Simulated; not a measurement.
**Arsenene monolayer in a perpendicular field**

Wanted: the out-of-plane response of the arsenene monolayer. A positive field points along +c.

Calculated with an electronic-structure code; plane-wave DFT, PBE-D3(BJ), built-in PAW (set soft_1); PAW set soft_1.

**1. The starting structure**

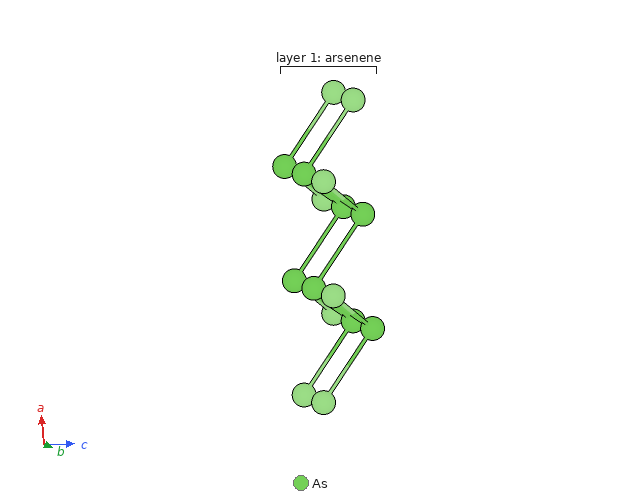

The starting structure, seen from the side, with the c axis across the page (arsenic green). 2×2×1 cells are drawn. Some periodic images of atoms are drawn too.

The cell holds 2 atoms: 2 As. Its edges and angles: a = 3.610 Å, b = 3.610 Å, c = 33.800 Å, α = 90.0°, β = 90.0°, γ = 120.0°. Vacuum lies along c.

**2. Relaxation**

The starting cell is a guess, so the in-plane lattice and the atoms are relaxed first, with the slab cut off from its images along the normal.

Contents of input.yaml:

```yaml
crystal:
  lattice:
    - [3.61, 0.0, 0.0]
    - [-1.805, 3.1263517077, 0.0]
    - [0.0, 0.0, 33.799999999]
  atoms:
    - { symbol: As, position: [0.6666666667, 0.3333333333, 0.4792899408] }
    - { symbol: As, position: [0.3333333333, 0.6666666667, 0.5207100592] }
  periodic: [true, true, false]
kpoints:
  mp_grid: { grid: [12, 12, 1] }
hamiltonian:
  xc: pbe
  dispersion: d3bj
  pseudopotentials: { kind: paw, paw: { folder: soft_1 } }
scf:
  occupations: { method: fermi_dirac, width: 0.05 }
  convergence: { dr2_threshold: 1.0e-09 }
relax:
  f_tol: 0.004
  max_steps: 90
  cell: {}
output:
  write_potential: true
  write_density: true
  volumetric_format: npy
```

On the command line:

```
$ dft run input.yaml --threads 2 --pin off --max-ram 3072MiB --backend cpu --events-out ev --progress --plain --runs-dir out
```

Numbers of over 12 decimals in the logs are rounded to 6 here.

The program printed:

```text
Warning: relax.cell: scf.convergence.dr2_threshold = 1e-9 eV is looser than the 1.53893505643e-10 eV advised for a relaxation that steers and ends on the stress (1e-10 eV for each atom of the cell: 2, times the square of relax.cell.stress_2d_tol = 0.05 N/m over 11.4 Å (the atoms' height at the walk's start and 5 Å past either face), 4.386e-2 GPa, over a crystal's default 0.05). What an SCF threshold leaves in a stress goes as its square root, and in the free energy as the threshold itself, and one threshold admits the most on a small cell: [figures from the program's tests cut] Set scf.convergence.dr2_threshold to 1.53893505643e-10 eV or tighter. [rest of the remark cut]
Engine: dft, aarch64-unknown-linux-gnu
Pseudopotentials: kind: paw
Pseudopotential: As, paw, valence charge 15, recommended cutoff 420 eV (normal), soft_1/As.paw
Functional definition: PBE
  parameter kappa = 0.804
  parameter beta = 0.066725
  exchange = pbe_x(kappa = kappa, mu = beta*pi^2/3)
  correlation = pbe_c(beta = beta)
Crystal: 2 atoms, lattice volume = 381.471 Å³
Basis set: ecut = 420 eV, 7373 PW (Γ), exchange–correlation on 50×50×480 points (8 copies of the dense FFT grid, shifted against one another)
Bands: 19, of which v1, the nominal top of the filled ones, is band 15 counted from 1 (14 counted from 0)
Symmetry: 12 space group operations
Space group: P-3m1 (ITA 164), of the structure as read, at distance tolerance 7.3e-5 Å
k-points: 19 of 144
Non-local potential: As, projectors of the file, l = 0: 2, l = 1: 2, l = 2: 3, l = 3: 1
PAW form: soft (Blöchl's): semilocal exchange-correlation on the pseudo side does not see the compensation charge
PAW one-centre angular grid: As, 590 points (default); XC on 64 Gauss nodes
Initial density: superposition of atomic densities (neutral atoms: chi_scale 0, normalization atom)
Initial wavefunctions: pseudopotential atomic-orbital guess
Functional: x = pbe(κ = 0.804, μ = 0.219515), c = pbe(β = 0.066725)
iter 1 solved again at ethr=9.53e-4 eV; its pass at ethr=3.10e-3 eV (dr2=2.86e-1 eV) is discarded
SCF iter   1: F=—  HF=-9712.740249 eV  |F-HF|=—  |Δ(HF+E_count)|=         —  Δρ=9.59e-3  dr2=2.86e-1  ethr=9.53e-4  ⟨swp⟩=1.9  Hψ=3094  notcnv=0
preconditioner: auto → Resta (q_TF=auto, 1.786 Å⁻¹)  ε∞=1.4  [insulator: Δε(μ)=1.713 eV  Ē_g=9.546 eV  σ=0.050 eV  W_gap=1.00  n_scr=18 (ndim 8)  ℏωp=6.0 eV  f_vac=0.826  D(μ)=0.00/eV (n_scr^D=0)  ε∞_Penn≈1.4  vacuum switching on, ρ_ref=6.6e-3 e/Å³]
SCF iter   2: F=—  HF=-9712.701461 eV  |F-HF|=—  |Δ(HF+E_count)|=   3.88e-2  Δρ=4.79e-3  dr2=6.24e-2  ethr=9.53e-4  ⟨swp⟩=3.2  Hψ=546  notcnv=0
SCF iter   3: F=—  HF=-9712.695589 eV  |F-HF|=—  |Δ(HF+E_count)|=   5.87e-3  Δρ=4.98e-4  dr2=6.11e-4  ethr=2.08e-4  ⟨swp⟩=3.3  Hψ=624  notcnv=0
SCF iter   4: F=—  HF=-9712.695324 eV  |F-HF|=—  |Δ(HF+E_count)|=   2.64e-4  Δρ=1.82e-4  dr2=4.68e-5  ethr=2.04e-6  ⟨swp⟩=2.9  Hψ=723  notcnv=0
SCF iter   5: F=—  HF=-9712.695358 eV  |F-HF|=—  |Δ(HF+E_count)|=   3.33e-5  Δρ=2.31e-5  dr2=1.49e-6  ethr=1.56e-7  ⟨swp⟩=3.5  Hψ=754  notcnv=0
SCF iter   6: F=—  HF=-9712.695368 eV  |F-HF|=—  |Δ(HF+E_count)|=   1.08e-5  Δρ=4.61e-6  dr2=7.17e-8  ethr=4.98e-9  ⟨swp⟩=3.0  Hψ=721  notcnv=0
SCF iter   7: F=—  HF=-9712.695369 eV  |F-HF|=—  |Δ(HF+E_count)|=   6.91e-8  Δρ=1.36e-6  dr2=5.09e-9  ethr=2.39e-10  ⟨swp⟩=3.0  Hψ=743  notcnv=0
SCF iter   8: F=-9712.695369 eV  HF=-9712.695369 eV  |F-HF|=1.93e-10  |Δ(HF+E_count)|=   8.70e-9  Δρ=1.35e-7  dr2=1.08e-10  ethr=3.33e-12  ⟨swp⟩=10.6  Hψ=2315  notcnv=0
SCF 1 converged in 8 iterations: F = -9712.695369 eV  dr2 = 1.08e-10
  greatest PAW one-centre occupation: 0.999 electrons in one spin orbital (limit 2), on the As atom at site 1 (counted from 0), in its partial waves of l = 2
relax step   1: F+E_penalty+E_count = -9712.69536855 eV  Δ(F+E_penalty+E_count) = +0.000e0 eV  max|allowed force component| = 1.525e-1 eV/Å  Δτ_max = 0.0000 Å  P = -0.774 N/m  Ω = 381.471 Å³  fix = [c, alpha, beta]  reactions: c +0.000 N/m  (8 SCF iters, accepted)
Crystal: 2 atoms, lattice volume = 376.930 Å³
Basis set: ecut = 420 eV, 7247 PW (Γ), exchange–correlation on 50×50×480 points (8 copies of the dense FFT grid, shifted against one another)
Initial density: handed on by an earlier stage of this run
Initial wavefunctions: those handed on with the density
iter 1 solved again at ethr=1.07e-6 eV; its pass at ethr=3.10e-3 eV (dr2=3.21e-4 eV) is discarded
SCF iter   1: F=—  HF=-9712.700440 eV  |F-HF|=—  |Δ(HF+E_count)|=         —  Δρ=2.46e-4  dr2=2.22e-4  ethr=1.07e-6  ⟨swp⟩=3.1  Hψ=2348  notcnv=0
preconditioner: auto → Resta (q_TF=auto, 1.789 Å⁻¹)  ε∞=1.4  [insulator: Δε(μ)=1.611 eV  Ē_g=9.485 eV  σ=0.050 eV  W_gap=1.00  n_scr=18 (ndim 8)  ℏωp=6.0 eV  f_vac=0.832  D(μ)=0.00/eV (n_scr^D=0)  ε∞_Penn≈1.4  vacuum switching on, ρ_ref=6.5e-3 e/Å³]
SCF iter   2: F=—  HF=-9712.700413 eV  |F-HF|=—  |Δ(HF+E_count)|=   2.76e-5  Δρ=1.16e-4  dr2=4.14e-5  ethr=7.39e-7  ⟨swp⟩=3.0  Hψ=700  notcnv=0
SCF iter   3: F=—  HF=-9712.700416 eV  |F-HF|=—  |Δ(HF+E_count)|=   3.36e-6  Δρ=2.15e-5  dr2=1.40e-6  ethr=1.38e-7  ⟨swp⟩=2.9  Hψ=703  notcnv=0
SCF iter   4: F=—  HF=-9712.700426 eV  |F-HF|=—  |Δ(HF+E_count)|=   1.01e-5  Δρ=6.49e-6  dr2=9.29e-8  ethr=4.67e-9  ⟨swp⟩=2.8  Hψ=708  notcnv=0
SCF iter   5: F=—  HF=-9712.700426 eV  |F-HF|=—  |Δ(HF+E_count)|=   8.53e-8  Δρ=1.32e-6  dr2=6.35e-9  ethr=3.10e-10  ⟨swp⟩=3.2  Hψ=571  notcnv=0
SCF iter   6: F=-9712.700426 eV  HF=-9712.700426 eV  |F-HF|=4.22e-10  |Δ(HF+E_count)|=   4.17e-9  Δρ=2.72e-7  dr2=1.45e-10  ethr=3.33e-12  ⟨swp⟩=10.6  Hψ=2395  notcnv=0
SCF 2 converged in 6 iterations: F = -9712.700426 eV  dr2 = 1.45e-10
relax step   2: F+E_penalty+E_count = -9712.70042633 eV  Δ(F+E_penalty+E_count) = -5.058e-3 eV  max|allowed force component| = 4.823e-2 eV/Å  Δτ_max = 0.0051 Å  P = -0.275 N/m  Ω = 376.930 Å³  energy of the carried Pulay correction = +9.076e-5 eV  fix = [c, alpha, beta]  reactions: c -0.000 N/m  (6 SCF iters, accepted)
Crystal: 2 atoms, lattice volume = 371.377 Å³
Basis set: ecut = 420 eV, 7163 PW (Γ), exchange–correlation on 50×50×480 points (8 copies of the dense FFT grid, shifted against one another)
iter 1 solved again at ethr=2.53e-6 eV; its pass at ethr=3.10e-3 eV (dr2=7.60e-4 eV) is discarded
SCF iter   1: F=—  HF=-9712.701454 eV  |F-HF|=—  |Δ(HF+E_count)|=         —  Δρ=3.34e-4  dr2=8.17e-4  ethr=2.53e-6  ⟨swp⟩=2.8  Hψ=2377  notcnv=0
preconditioner: auto → Resta (q_TF=auto, 1.794 Å⁻¹)  ε∞=1.4  [insulator: Δε(μ)=1.500 eV  Ē_g=9.516 eV  σ=0.050 eV  W_gap=1.00  n_scr=18 (ndim 8)  ℏωp=6.1 eV  f_vac=0.831  D(μ)=0.00/eV (n_scr^D=0)  ε∞_Penn≈1.4  vacuum switching on, ρ_ref=6.6e-3 e/Å³]
SCF iter   2: F=—  HF=-9712.701173 eV  |F-HF|=—  |Δ(HF+E_count)|=   2.81e-4  Δρ=1.37e-4  dr2=3.75e-5  ethr=2.53e-6  ⟨swp⟩=2.3  Hψ=496  notcnv=0
SCF iter   3: F=—  HF=-9712.701169 eV  |F-HF|=—  |Δ(HF+E_count)|=   3.63e-6  Δρ=5.59e-5  dr2=4.79e-6  ethr=1.25e-7  ⟨swp⟩=3.3  Hψ=735  notcnv=0
SCF iter   4: F=—  HF=-9712.701170 eV  |F-HF|=—  |Δ(HF+E_count)|=   8.42e-7  Δρ=5.05e-6  dr2=1.02e-7  ethr=1.60e-8  ⟨swp⟩=2.8  Hψ=752  notcnv=0
SCF iter   5: F=—  HF=-9712.701180 eV  |F-HF|=—  |Δ(HF+E_count)|=   1.01e-5  Δρ=2.12e-6  dr2=9.54e-9  ethr=3.38e-10  ⟨swp⟩=2.9  Hψ=703  notcnv=0
SCF iter   6: F=-9712.701180 eV  HF=-9712.701180 eV  |F-HF|=3.51e-10  |Δ(HF+E_count)|=   4.41e-9  Δρ=3.32e-7  dr2=5.84e-10  ethr=3.33e-12  ⟨swp⟩=11.1  Hψ=2437  notcnv=0
SCF 3 converged in 6 iterations: F = -9712.701180 eV  dr2 = 5.84e-10
relax step   3: F+E_penalty+E_count = -9712.70118038 eV  Δ(F+E_penalty+E_count) = -7.540e-4 eV  max|allowed force component| = 7.546e-2 eV/Å  Δτ_max = 0.0084 Å  P = +0.111 N/m  Ω = 371.377 Å³  energy of the carried Pulay correction = +2.032e-4 eV  fix = [c, alpha, beta]  reactions: c +0.000 N/m  (6 SCF iters, accepted)
[...]
relax step   4: F+E_penalty+E_count = -9712.70164617 eV  Δ(F+E_penalty+E_count) = -4.658e-4 eV  max|allowed force component| = 2.045e-3 eV/Å  Δτ_max = 0.0042 Å  P = +0.000 N/m  Ω = 373.273 Å³  energy of the carried Pulay correction = +1.646e-4 eV  fix = [c, alpha, beta]  reactions: c +0.000 N/m  (6 SCF iters, accepted)
Basis set: ecut = 420 eV, 7199 PW (Γ), exchange–correlation on 48×48×480 points (8 copies of the dense FFT grid, shifted against one another)
Initial wavefunctions: pseudopotential atomic-orbital guess (no wavefunctions were taken with the density)
iter 1 solved again at ethr=1.34e-7 eV; its pass at ethr=3.10e-3 eV (dr2=4.01e-5 eV) is discarded
SCF iter   1: F=—  HF=-9712.701519 eV  |F-HF|=—  |Δ(HF+E_count)|=         —  Δρ=7.35e-6  dr2=4.59e-8  ethr=1.34e-7  ⟨swp⟩=5.7  Hψ=3800  notcnv=0
preconditioner: auto → Resta (q_TF=auto, 1.792 Å⁻¹)  ε∞=1.4  [insulator: Δε(μ)=1.545 eV  Ē_g=9.506 eV  σ=0.050 eV  W_gap=1.00  n_scr=18 (ndim 8)  ℏωp=6.1 eV  f_vac=0.832  D(μ)=0.00/eV (n_scr^D=0)  ε∞_Penn≈1.4  vacuum switching on, ρ_ref=6.6e-3 e/Å³]
SCF iter   2: F=—  HF=-9712.701489 eV  |F-HF|=—  |Δ(HF+E_count)|=   3.04e-5  Δρ=3.94e-6  dr2=1.54e-8  ethr=1.53e-10  ⟨swp⟩=3.9  Hψ=800  notcnv=0
SCF iter   3: F=—  HF=-9712.701489 eV  |F-HF|=—  |Δ(HF+E_count)|=   2.50e-8  Δρ=9.48e-7  dr2=7.80e-10  ethr=3.33e-12  ⟨swp⟩=14.5  Hψ=3277  notcnv=0
SCF iter   4: F=-9712.701489 eV  HF=-9712.701489 eV  |F-HF|=4.73e-11  |Δ(HF+E_count)|=   1.45e-9  Δρ=1.08e-7  dr2=2.44e-11  ethr=2.60e-12  ⟨swp⟩=7.4  Hψ=1885  notcnv=0
SCF 5 converged in 4 iterations: F = -9712.701489 eV  dr2 = 2.44e-11
relax step   5: F+E_penalty+E_count = -9712.70148895 eV  Δ(F+E_penalty+E_count) = +1.572e-4 eV  max|allowed force component| = 2.115e-3 eV/Å  Δτ_max = 0.0000 Å  P = -0.001 N/m  Ω = 373.273 Å³  fix = [c, alpha, beta]  reactions: c -0.000 N/m  stress off target by 9.65e-4 N/m on what of the cell is left free  SCF on the basis re-selected at this cell (its energy is not comparable with the rows above)  (4 SCF iters)
basis re-selected at this cell: Δ(F+E_penalty+E_count) = +1.572e-4 eV, ΔP = -0.001 N/m vs the last step (what re-selecting the basis moved, of the pressure what is left beyond the Pulay correction that the steps carried, after the strain that the cell walked since its last selection, with what the two solves' SCF thresholds leave and, on support functions, any second-order correction that the steps lacked; it is no measure of the basis error at this ecutwfc). The dense FFT grid was sized anew with the basis: this SCF ran on 24×24×240 points, the steps before it on 25×25×240, so part of this shift can come from that change (see relax.cell in the input reference). [rest of the remark cut]
WARN: The output density's exchange-correlation potential varies sharply where the density is thin. Do not read a vacuum level from v_tot or v_xc, or from such a field of the output density. On a cell that repeats whose density bears no net charge and no dipole along the vacuum's axis use v_es (v_loc + v_h of the components); under efield.dipole_correction with no amplitude use v_es + v_field, which holds any externa [...]
SCF converged after 4 iterations
Free energy (F): -9712.701489 eV
Harris-Foulkes:  -9712.701489 eV  (|F-HF|=4.73e-11)
Internal energy: -9712.701489 eV  (E = F + TS)
E sigma→0 (E₀):  -9712.701489 eV
Entropy (-TS):   -0.000000 eV (-0.000 meV/atom)
Fermi energy:    -4.514846 eV
--- Per-component energies (eV) ---
  E_band       = -914.254951
  E_kinetic    = 192.590493
  E_local      = -59176.095197  (includes V_loc(G=0)·N_el)
  E_nonlocal   = -785.955955
  E_hartree    = 29612.782925
  E_xc         = -139.713842
  E_vxc        = -145.864241  (∫ρ·V_xc dr)
  E_paw        = -4026.740550  (= ΣΔE_a)
  E_vpaw       = -224.496156  (= ΣTr[D̂ρ^β])
  E_aug_tail   = -0.000013  (compensation charges beyond the density's cutoff)
  E_ewald      = 24610.854209
  E_disp       = -0.423558  (pairwise vdW)
  E_smearing   = -0.000000  (= −TS)
  E_closure    = 0.000000  (closes the sum)
  Σ components = -9712.701489   (vs F -9712.701489, Δ=0.00e0)
--- Forces (eV/Å), atoms counted from 1 ---
  atom   1  As    -0.00000000    -0.00000000    -0.00211490
  atom   2  As     0.00000000     0.00000000     0.00211490
  max |Σ_I F_I| component: 4.34e-19 eV/Å
--- 2D stress c σ (N/m, compression-positive) ---
       -0.000965      -0.000000       0.000000
       -0.000000      -0.000965      -0.000000
        0.000000      -0.000000      -0.000000
  P = ½ c Tr σ = -0.0010 N/m
--- Band table (eV; the first three rows and the last of 19) ---
  k-point 0: bands = [... 11 lower, -12.5784, -5.9795, -5.2587, -5.2587, -3.2126, -1.7519, -1.7519, -0.5226]
  k-point 1: bands = [... 11 lower, -12.5591, -6.1709, -5.9311, -5.4732, -2.6172, -1.8518, -1.5367, -0.3815]
  k-point 2: bands = [... 11 lower, -12.5480, -7.5388, -5.9465, -5.8230, -3.0127, -1.1440, -1.1203, -0.0347]
  k-point 18: bands = [... 11 lower, -15.2948, -9.7720, -7.3706, -7.3706, -3.3925, -0.7414, -0.7414, 2.7799]
  the weakly bound empty levels are not read free of the cell's end (no_gap_told)
--- Relaxed structure (4 steps of the walk, 4 accepted, 1 SCFs on fresh bases) ---
  F+E_penalty+E_count = -9712.70148895 eV   max|allowed force component| = 2.115e-3 eV/Å   (the final SCF, on the basis selected at the relaxed cell)
  cell:  # Å, volume = 373.2731 Å³
    - [3.570999, 0.0, 0]
    - [-1.785499, 3.092576, 0]
    - [0, 0, 33.799999999]
  atoms:
    - { symbol: As, position: [0.666667, 0.333333, 0.479316] }
    - { symbol: As, position: [0.333333, 0.666667, 0.520684] }
```

It took 18 s on 2 threads of Arm Neoverse V1, shared host; peak memory 0.58 GiB.

Step by step:

```tsv
step	energy less that of the first step (eV)	largest force component (eV/Å)	volume (Å³)
1	0.0000	0.1525	381.47
2	-0.0051	0.0482	376.93
3	-0.0058	0.0755	371.38
4	-0.0063	0.0020	373.27
5*	-0.0061	0.0021	373.27
```

Relaxation steps marked * repeat the geometry before them on a plane-wave basis chosen anew for their cell, so energy and pressure can jump there.

Forces are held to the 12 operations that the run works with; a distortion that breaks them can't arise in this run.

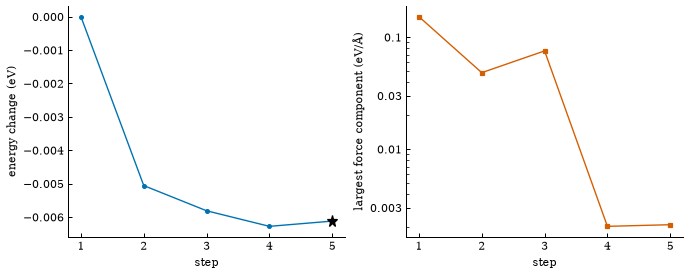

Energy and largest force along the relaxation. Stars mark steps on a basis chosen anew.

```tsv
cell as run	before	after	change
a (Å)	3.610	3.571	-1.1 %
b (Å)	3.610	3.571	-1.1 %
```

The relaxed structure:

```xyz
2
Lattice="3.5710 0.0000 0.0000 -1.7855 3.0926 0.0000 0.0000 0.0000 33.8000" Properties=species:S:1:pos:R:3
As    1.7855    1.0309   16.2009
As    0.0000    2.0617   17.5991
```

The lattice constant a goes from 3.610 to 3.571 Å.

[end of part 1 of 2]

[Logs are printed without paths, hosts, clocks, repeated set-up lines and the standing remarks that a program may print on its own settings, such as how far it seeks lower states.]

[Hosts, paths, dates, database ids (printed as entryN), source tags and the programs' standing remarks are cut or masked in the printed files.]

[Maps of the electrostatic potential energy from the program leave out the sawtooth potential of an applied field or a dipole correction, so their vacuum need not be flat; planar profiles and work functions include it.]
